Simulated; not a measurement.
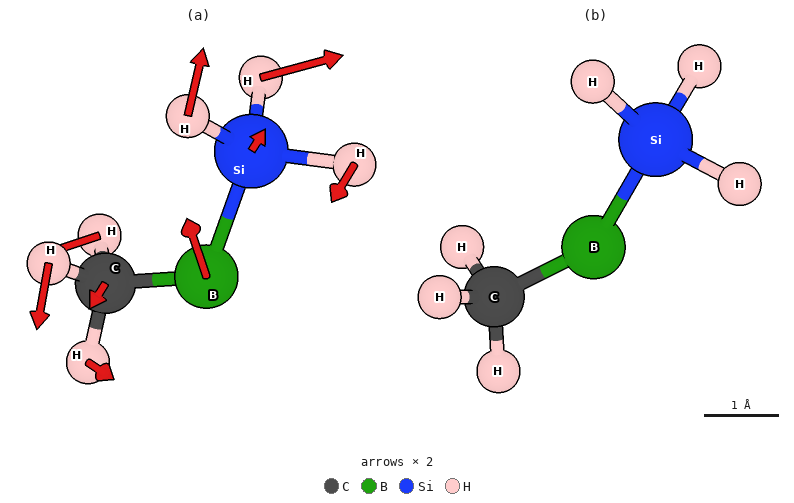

The structure of CH$_{6}$BSi (multiplicity 2) (coarse preliminary run) before (left) and after (right) a relaxation, at one scale. The red arrows give the displacements, magnified 2 times.

The picture is a ball-and-stick view, seen from a free direction.

The start comes from a force field.

Method: UKS PBE-D4/def2-SVP.

Input
```yaml
crystal:
  periodic: [false, false, false]
  atoms:
    - {symbol: C, position_ang: [-0.663200, 0.968400, -0.924400]}
    - {symbol: B, position_ang: [0.648900, 0.271300, -0.610500]}
    - {symbol: Si, position_ang: [0.719600, -0.986400, 0.847300]}
    - {symbol: H, position_ang: [-1.418300, 0.274200, -1.183700]}
    - {symbol: H, position_ang: [-0.563600, 1.681000, -1.821900]}
    - {symbol: H, position_ang: [-1.032400, 1.624900, -0.058000]}
    - {symbol: H, position_ang: [2.143200, -1.527500, 0.955300]}
    - {symbol: H, position_ang: [-0.160400, -2.067400, 0.620800]}
    - {symbol: H, position_ang: [0.414700, -0.284800, 2.158100]}
basis:
  gaussian: {orbitals: def2-SVP}
magnetization: {spin_polarized: true, initial_magnetization: 1}
hamiltonian: {xc: pbe, dispersion: d4}
relax: {f_tol: 0.03, max_steps: 200}
```

### What changed between the two?

Over 15 accepted moves (17 points after the start) the energy falls by 11.0 kcal/mol. The largest force component goes from 3.5 to 0.024 eV/Å. The line search rejected the trial steps at points 3, 8 of the run, counted from 0. The forces were under the threshold at step 12 (counted from 0), but the run went on from there. The atom that moves furthest after the best rigid fit is H9 (0.61 Å). By element the largest moves are H 0.61 Å, B 0.57 Å, C 0.22 Å, Si 0.19 Å. Among the contacts that change: Si3–H8 1.412 → 1.517 Å, B2–Si3 1.927 → 1.987 Å, C1–H4 1.058 → 1.114 Å, C1–H5 1.150 → 1.110 Å. Among the angles between lasting bonds that change: C1–B2–Si3 119.2° → 143.2°, B2–C1–H6 112.6° → 102.6°, B2–Si3–H8 110.8° → 119.0°. Among other motions, groups turn about B2–Si3 by about 55°, C1–B2 by about 20°.

The run behind this (9 atoms in its input) took 23 s of wall time on 2 threads (processor not recorded). The program was a development build.
